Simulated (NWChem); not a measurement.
## AlH3: single-point calculation

The run: single-point calculation of AlH3. Method and program: r2SCAN/cc-pVDZ, RKS, dispersion D3(BJ) (NWChem 7.3.0).

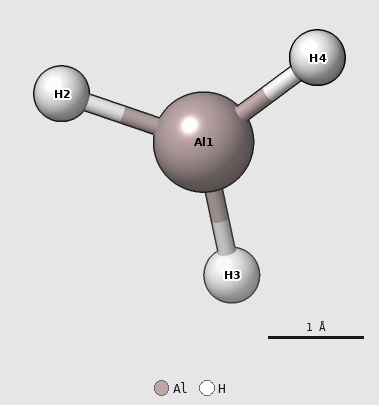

The input geometry (ball-and-stick view, seen at a tilt; atoms are numbered from 1 in the order of the input). Sticks mark near contacts.

## Key numbers

| quantity | value |
| --- | --- |
| outcome | converged |
| total energy | −244.155384 hartree |
| dispersion energy | −0.000272 hartree |
| hardware | 1 thread of Intel Xeon (Sapphire Rapids), 16 GiB of memory available, shared host |
| wall time | 3.6 s |
| peak memory | 0.11 GiB |

## The input
```
start a
title "AlH3 r2SCAN"
memory stack 880 mb heap 220 mb global 1100 mb

geometry noautosym nocenter noautoz
 Al   -0.000170    0.000250   -0.000030
 H     0.619320    0.685950    1.288680
 H    -1.354680   -0.816950    0.110180
 H     0.735520    0.130750   -1.398820
end

basis "ao basis" spherical bse
 * library cc-pVDZ
end

dft
 xc r2scan
 mult 1
 disp vdw 4
 grid fine
 convergence energy 1e-08
 maxiter 100
 mulliken
 print low
end

task dft energy
```

Command:
```bash
nwchem a.nw > a.out
```

## The program's output
```
Northwest Computational Chemistry Package (NWChem) 7.3.0
             --------------------------------------------------------

           Job information
           ---------------

    nwchem branch   = 7.3.0
    use scalapack   = T
    input           = a.nw
    prefix          = a.
    data base       = ./a.db
    status          = startup
    nproc           =        1

           Memory information
           ------------------

    heap     =     28835838 doubles =      220.0 Mbytes
    stack    =    115343355 doubles =      880.0 Mbytes
    global   =    144179200 doubles =     1100.0 Mbytes (distinct from heap & stack)
    total    =    288358393 doubles =     2200.0 Mbytes
    verify   = yes
    hardfail = no

           Directory information
           ---------------------

  0 permanent = .
  0 scratch   = .

                                NWChem Input Module
                                -------------------

                                    AlH3 r2SCAN
                                    -----------

 Scaling coordinates for geometry "geometry" by  1.889725989
 (inverse scale =  0.529177249)

                             Geometry "geometry" -> ""
                             -------------------------

 Output coordinates in angstroms (scale by  1.889725989 to convert to a.u.)

  No.       Tag          Charge          X              Y              Z
 ---- ---------------- ---------- -------------- -------------- --------------
    1 Al                  13.0000    -0.00017000     0.00025000    -0.00003000
    2 H                    1.0000     0.61932000     0.68595000     1.28868000
    3 H                    1.0000    -1.35468000    -0.81695000     0.11018000
    4 H                    1.0000     0.73552000     0.13075000    -1.39882000

      Atomic Mass
      -----------

      Al                26.981540
      H                  1.007825

 Effective nuclear repulsion energy (a.u.)      13.5921918041

            Nuclear Dipole moment (a.u.)
            ----------------------------
        X                 Y               Z
 ---------------- ---------------- ----------------
    -0.0038739383     0.0056691780    -0.0006614041

            XYZ format geometry
            -------------------
     4
 geometry
 Al                   -0.00017000     0.00025000    -0.00003000
 H                     0.61932000     0.68595000     1.28868000
 H                    -1.35468000    -0.81695000     0.11018000
 H                     0.73552000     0.13075000    -1.39882000

 ==============================================================================
                                internuclear distances
 ------------------------------------------------------------------------------
       center one      |      center two      | atomic units |  angstroms
 ------------------------------------------------------------------------------
    2 H                |   1 Al               |     2.99671  |     1.58579
    3 H                |   1 Al               |     2.99667  |     1.58577
    4 H                |   1 Al               |     2.99680  |     1.58584
 ------------------------------------------------------------------------------
                         number of included internuclear distances:          3
 ==============================================================================

 ==============================================================================
                                 internuclear angles
 ------------------------------------------------------------------------------
        center 1       |       center 2       |       center 3       |  degrees
 ------------------------------------------------------------------------------
    2 H                |   1 Al               |   3 H                |   120.00
    2 H                |   1 Al               |   4 H                |   120.00
    3 H                |   1 Al               |   4 H                |   120.00
 ------------------------------------------------------------------------------
                            number of included internuclear angles:          3
 ==============================================================================

 Summary of "ao basis" -> "" (spherical)
 ------------------------------------------------------------------------------
       Tag                 Description            Shells   Functions and Types
 ---------------- ------------------------------  ------  ---------------------
 *                          cc-pVDZ                   on all atoms

                                 NWChem DFT Module
                                 -----------------

                                    AlH3 r2SCAN

                      Basis "ao basis" -> "ao basis" (spherical)
                      -----
  [basis functions not shown]

 Summary of "ao basis" -> "ao basis" (spherical)
 ------------------------------------------------------------------------------
       Tag                 Description            Shells   Functions and Types
 ---------------- ------------------------------  ------  ---------------------
 Al                         cc-pVDZ                  8       18   4s3p1d
 H                          cc-pVDZ                  3        5   2s1p

  Caching 1-el integrals
   Time after variat. SCF:      0.3

     ---------------------------------------------
      Total Density - Mulliken Population Analysis
     ---------------------------------------------

    Atom       Charge   Shell Charges
 -----------   ------   -------------------------------------------------------
    1 Al  13    12.43   2.00  2.01  0.76  0.43  6.00  0.74  0.40  0.09
    2 H    1     1.19   0.71  0.47  0.01
    3 H    1     1.19   0.71  0.47  0.01
    4 H    1     1.19   0.71  0.47  0.01
   Time prior to 1st pass:      0.3

           Memory utilization after 1st SCF pass:
           Heap Space remaining (MW):        0.00                  18
          Stack Space remaining (MW):      115.34           115343028

   convergence    iter        energy       DeltaE   RMS-Dens  Diis-err    time
 ---------------- ----- ----------------- --------- --------- ---------  ------
 d= 0,ls=0.0,diis     1   -244.1476333848 -2.58D+02  9.19D-03  3.50D-02     0.7
 d= 0,ls=0.0,diis     2   -244.1546925242 -7.06D-03  2.44D-03  2.61D-03     1.1
 d= 0,ls=0.0,diis     3   -244.1553266116 -6.34D-04  5.80D-04  2.62D-04     1.5
 d= 0,ls=0.0,diis     4   -244.1553838614 -5.72D-05  3.06D-05  1.26D-06     1.9
 d= 0,ls=0.0,diis     5   -244.1553841221 -2.61D-07  3.38D-06  1.04D-08     2.3
 d= 0,ls=0.0,diis     6   -244.1553841246 -2.42D-09  1.76D-07  3.47D-11     2.7

         Total DFT energy =     -244.155384124559
      One electron energy =     -365.614868492213
           Coulomb energy =      127.565179539410
    Exchange-Corr. energy =      -19.697615413498
 Nuclear repulsion energy =       13.592191804109

    Dispersion correction =       -0.000271562367

 Numeric. integr. density =       16.000000561451

     Total iterative time =      2.4s

     ---------------------------------------------
      Total Density - Mulliken Population Analysis
     ---------------------------------------------

    Atom       Charge   Shell Charges
 -----------   ------   -------------------------------------------------------
    1 Al  13    12.62   2.00  2.01  0.76  0.36  6.01  0.97  0.39  0.12
    2 H    1     1.13   0.71  0.41  0.01
    3 H    1     1.13   0.71  0.41  0.01
    4 H    1     1.13   0.71  0.41  0.01

     -------------------------------------------
      Total Density - Lowdin Population Analysis
     -------------------------------------------

    Atom       Charge   Shell Charges
 -----------   ------   -------------------------------------------------------
    1 Al  13    12.68   2.00  1.86  0.66  0.43  5.93  0.99  0.61  0.20
    2 H    1     1.11   0.61  0.48  0.02
    3 H    1     1.11   0.61  0.48  0.02
    4 H    1     1.11   0.61  0.48  0.02

 Task  times  cpu:        2.6s     wall:        2.6s
 Total times  cpu:        2.7s     wall:        2.7s
```
